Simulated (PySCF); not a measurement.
## Run report: C₄H₄S₂, excited-state calculation

System: C₄H₄S₂ (2-thiophenethiol).
Method: TDDFT PBE0/def2-SVPD, vertical, gas phase, core orbitals frozen in the response (PySCF 2.14.0).

The geometry comes from this level: GFN2-xTB.

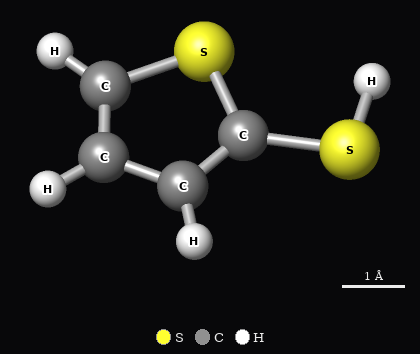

Fig. 1: The structure (ball-and-stick view, seen at a tilt).

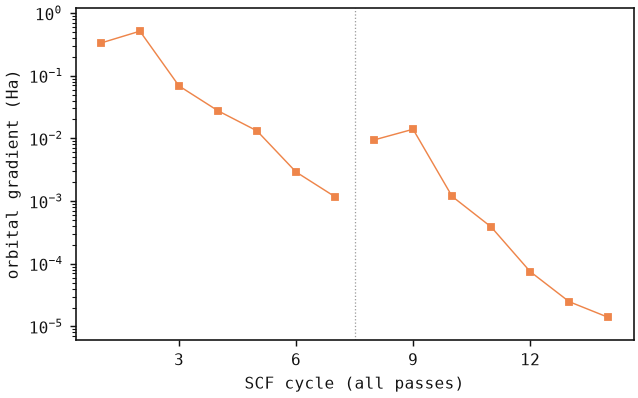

Fig. 2: Convergence of the self-consistent field: orbital gradient against the SCF cycle. The dotted line marks the change from a coarse to the final integration grid. The first 7 cycles use a coarse grid, the final grid takes over at cycle 8, and the field converges after 14 cycles in all.

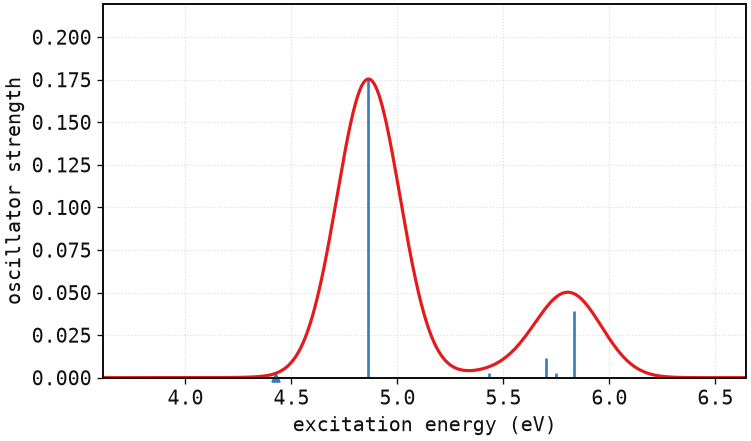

Fig. 3: Computed excitations as sticks (degenerate states added up, dark ones marked on the axis), with a Gaussian envelope of 0.35 eV full width at half maximum, scaled to the tallest. Of the 6 states the lowest lies at 4.42 eV (f = 0.000); the strongest line is at 4.86 eV, or 255 nm (f = 0.175).

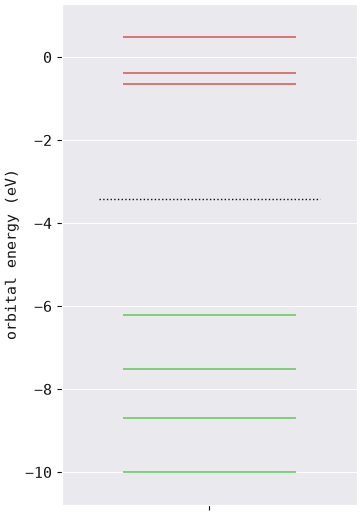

Fig. 4: Orbital energies near the frontier; the dotted line parts filled from empty levels, and levels within 0.02 eV of each other stand side by side. Highest filled −6.21 eV, lowest empty −0.64 eV, 5.57 eV apart.

The input and output of the run follow.

Input:
```
{"job": {"kind": "uv", "xc": "PBE0", "basis": "def2-SVPD", "nstates": 6, "ntriplets": 2}, "charge": 0, "multiplicity": 1}
S      2.693829    -0.011068    -0.077781
C      0.940350     0.056782    -0.013154
C      0.084950    -0.970793    -0.270641
C     -1.268372    -0.589496    -0.130967
C     -1.420688     0.708507     0.227597
S      0.092660     1.512213     0.405871
H      2.889278     1.257620     0.276286
H      0.413256    -1.955217    -0.548303
H     -2.092169    -1.261157    -0.292738
H     -2.324212     1.257262     0.401303
```

The first line tells a small driver script what to run in PySCF; the rest is the geometry in Å.

Launch command:
```bash
OMP_NUM_THREADS=1 python <driver script> task.json out
```

What the program printed:
```
coarse grid: 10072 points
cycle   1  E = -950.2633851470  dE =  1.066e+00  |g| = 3.321e-01  |ddm| = 6.732e+00
cycle   2  E = -950.2194204179  dE =  4.396e-02  |g| = 5.131e-01  |ddm| = 2.218e+00
cycle   3  E = -950.2938511591  dE = -7.443e-02  |g| = 6.874e-02  |ddm| = 1.596e+00
cycle   4  E = -950.2951605370  dE = -1.309e-03  |g| = 2.756e-02  |ddm| = 2.601e-01
cycle   5  E = -950.2953220338  dE = -1.615e-04  |g| = 1.318e-02  |ddm| = 1.077e-01
cycle   6  E = -950.2953698529  dE = -4.782e-05  |g| = 2.910e-03  |ddm| = 3.369e-02
cycle   7  E = -950.2953718093  dE = -1.956e-06  |g| = 1.170e-03  |ddm| = 9.029e-03
final grid: 89816 points
cycle   8  E = -950.3900712273  dE = -1.185e-05  |g| = 9.440e-03  |ddm| = 1.146e-01
cycle   9  E = -950.3900396590  dE =  3.157e-05  |g| = 1.398e-02  |ddm| = 4.733e-02
cycle  10  E = -950.3900948772  dE = -5.522e-05  |g| = 1.187e-03  |ddm| = 3.725e-02
cycle  11  E = -950.3900952832  dE = -4.060e-07  |g| = 3.868e-04  |ddm| = 4.698e-03
cycle  12  E = -950.3900953208  dE = -3.755e-08  |g| = 7.499e-05  |ddm| = 1.119e-03
cycle  13  E = -950.3900953223  dE = -1.550e-09  |g| = 2.480e-05  |ddm| = 2.585e-04
cycle  14  E = -950.3900953224  dE = -1.396e-10  |g| = 1.396e-05  |ddm| = 8.810e-05
converged SCF energy = -950.3900953224

Static polarisability (au): isotropic 84.001, principal 55.469 86.234 110.301

Singlet excitations
state   eV       nm        f      main configurations
  1   4.4250    280.2   0.00026   H->L+1 0.98
  2   4.8634    254.9   0.17539   H->L 0.97
  3   5.4341    228.2   0.00280   H->L+2 0.90
  4   5.7023    217.4   0.01130   H->L+3 0.73, H-1->L+1 0.19
  5   5.7464    215.8   0.00285   H-1->L+1 0.75, H->L+3 0.20
  6   5.8322    212.6   0.03917   H-1->L 0.68, H->L+4 0.30

Triplet excitations (Tamm-Dancoff, eV): 3.3398 4.1570
```

Results in brief:

```csv
quantity,value
outcome,converged
total energy,−950.390095 hartree
HOMO,−6.21 eV
LUMO,−0.64 eV
dipole moment,0.81 D
mean polarisability,84.00 a.u.
lowest singlet excitation,4.42 eV
hardware,"1 CPU thread, shared host"
wall time,9.7 s
peak memory,0.71 GiB
```

Hardware: one thread of AMD EPYC 9R14. The machine was shared with other jobs.
